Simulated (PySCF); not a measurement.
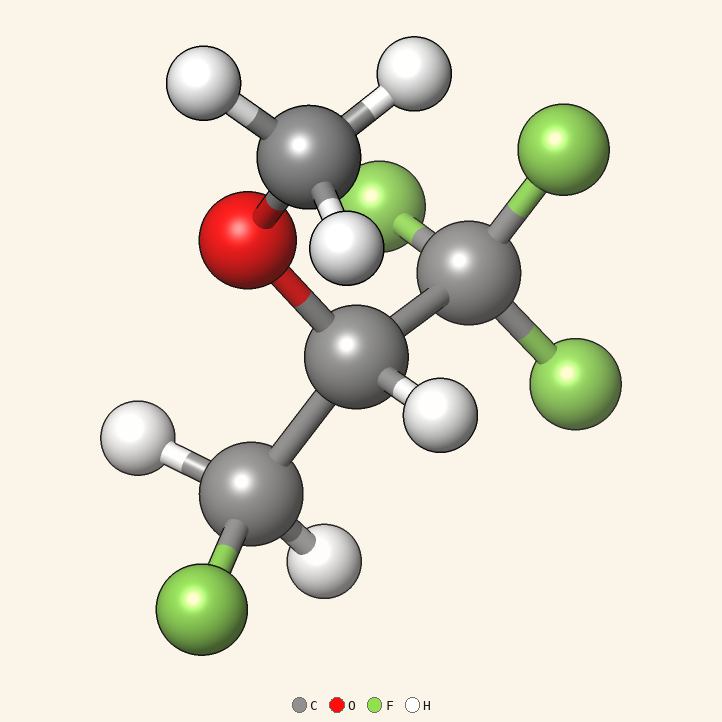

Rendered structure (ball-and-stick style).

Geometry: an end point of a reaction path computed with GFN2-xTB.

**What is the molecular formula?**

C₄H₆F₄O, 15 atoms: 4 carbon, 6 hydrogen, 4 fluorine and 1 oxygen.

**Write the SMILES.**

CO[C@@H](CF)C(F)(F)F

**Name some functional groups or characteristic bonds that it holds.**

Among them: ether, C–F bond.

**Does it have rings?**

It has no ring.

The PBE0/pcSseg-1 NMR shielding run behind this (15 atoms in its input) took 60 s (wall time) on one thread (processor not recorded).
